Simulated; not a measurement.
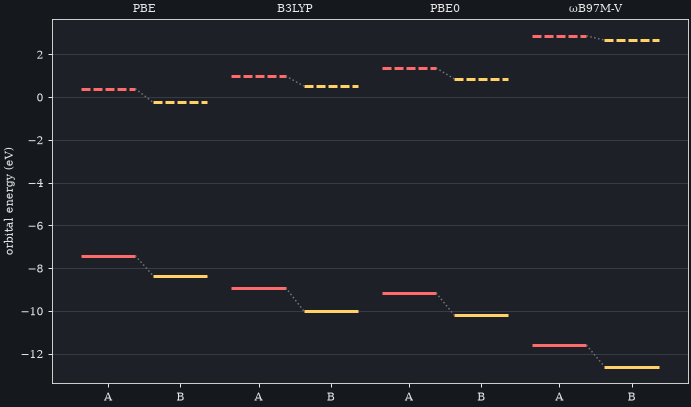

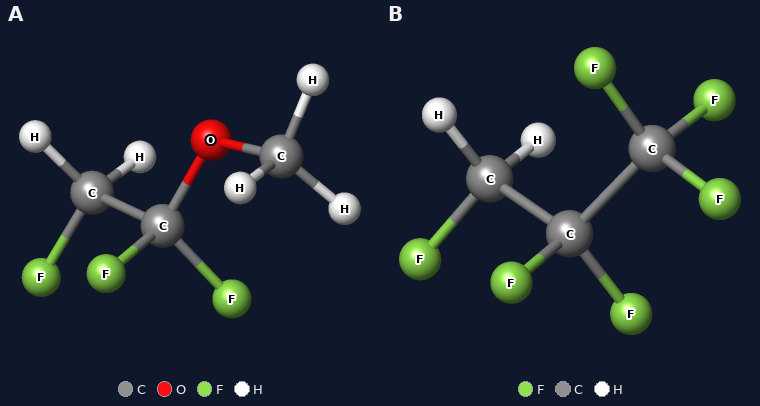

One change: A, C₃H₅F₃O (SMILES COC(F)(F)CF), becomes B, C₃H₂F₆ (SMILES FCC(F)(F)C(F)(F)F). CH₃O (bound through O) on C is replaced by CF₃ (bound through C). HOMO (solid) and LUMO (dashed) computed in def2-TZVPP at PBE0-D4/def2-TZVP geometries, both minima by their frequencies, gas phase. Empty levels above zero depend strongly on the basis.

Q: What does the change do to HOMO and LUMO?

A: PBE: the HOMO falls by 0.95 eV, the LUMO falls by 0.64 eV, and the separation goes from 7.81 to 8.11 eV. B3LYP: the HOMO falls by 1.09 eV, the LUMO falls by 0.48 eV, and the separation goes from 9.90 to 10.51 eV. PBE0: the HOMO falls by 1.05 eV, the LUMO falls by 0.51 eV, and the separation goes from 10.51 to 11.05 eV. ωB97M-V: the HOMO falls by 1.01 eV, the LUMO falls by 0.20 eV, and the separation goes from 14.46 to 15.27 eV.

Q: Do the functionals agree on the effect?

A: They agree on the direction for both levels; the HOMO shift lies between −1.09 and −0.95 eV and the LUMO shift between −0.64 and −0.20 eV, while the separations themselves differ by up to 7.2 eV between functionals.

Note: one conformer of each flexible molecule.
